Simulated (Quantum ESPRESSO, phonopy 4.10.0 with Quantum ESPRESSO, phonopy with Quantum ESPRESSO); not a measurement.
# MoS2: heat capacity C_V against temperature, fitted and tested on a withheld row

System: MoS2, 1 Mo and 2 S in the cell. Cell as run: a = 3.139, b = 3.139, c = 18.140 Å, angles 90.0, 90.0, 120.0°, 3 atoms.

Method: DFT PBEsol, plane waves, GBRV ultrasoft pseudopotentials (phonopy 4.10.0 with Quantum ESPRESSO 7.5). Settings shared by all rows: X PBEsol, P GBRV ultrasoft, cutoff 40 Ry, smearing width 0.002 Ry, 3×3×1 k-mesh, own relaxed cell on, 3×3×1 supercell, displacement 0.02 Å, n displaced cells 3. Values taken over the cell's volume include its vacuum. These are harmonic frequencies at zero temperature: anharmonic shifts and linewidths and thermal expansion are left out. The sheet is repeated along c with vacuum between and no cut of the Coulomb interaction; the bending branch near Γ is rough.

Harmonic thermodynamic functions per atom, summed by phonopy over a mesh off the zone centre; melting is ignored.

The table, with one value held back:

```tsv
temperature (K)	heat capacity C_V (J/mol-atom/K)
0	0.00
50	2.49
100	8.11
200	17.12
300	20.87
400	22.51
500	23.34
600	23.81
700	?
800	24.30
900	24.43
1000	24.53
```

**Question.** Fit the rows given and predict the heat capacity C_V at temperature = 700 K.

**Law.** At high temperature the harmonic heat capacity approaches 3R as C_V = 3R (1 − Θ²/20T² + b/T⁴), a parabola in 1/T², with Θ the second-moment Debye temperature. Only rows above 0.85 × 3R are used. In symbols, C_V = c0 + c1 w + c2 w², w = 10⁴/T², with heat capacity C_V in J/mol-atom/K.

**Fit.** Least squares on 6 rows gives c0 = 24.9473, c1 = -42.3869 and c2 = 54.3122.

```tsv
temperature (K)	w	computed	fit	computed − fit
400	0.0625	22.51	22.510	0.000
500	0.04	23.34	23.339	0.001
600	0.027778	23.81	23.812	-0.002
800	0.015625	24.30	24.298	0.002
900	0.012346	24.43	24.432	-0.002
1000	0.01	24.53	24.529	0.001
```

The intercept, 24.95, stands against 3R = 24.94 J/(mol K). From the linear term, Θ = √(−20 × 10⁴ c1 / c0) = 583 K.

**Prediction.** At temperature = 700 K, w = 0.020408, so the law predicts 24.105 J/mol-atom/K. The computed value is 24.10 J/mol-atom/K, within one unit of its last digit of the prediction. The row lies between fitted rows, so this is an interpolation. The miss is of the size of the rounding of the printed values.

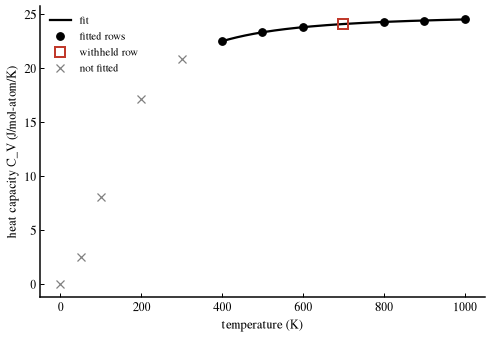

The rows, the fitted law and the withheld row.

Run time: 31 min on 4 threads of Arm Neoverse V2, shared host (Quantum ESPRESSO, forces on displaced supercells, PBEsol, MoS2, 3 atoms in the unit cell, k-mesh 3×3×1, supercell 3×3×1).

[Host names and launcher messages were left out of these logs when they were recorded.]

[Logs are printed without paths, hosts, clocks, repeated set-up lines and the standing remarks that a program may print on its own settings, such as how far it seeks lower states.]

[Hosts, paths, dates, database ids (printed as entryN), source tags and the programs' standing remarks are cut or masked in the printed files.]
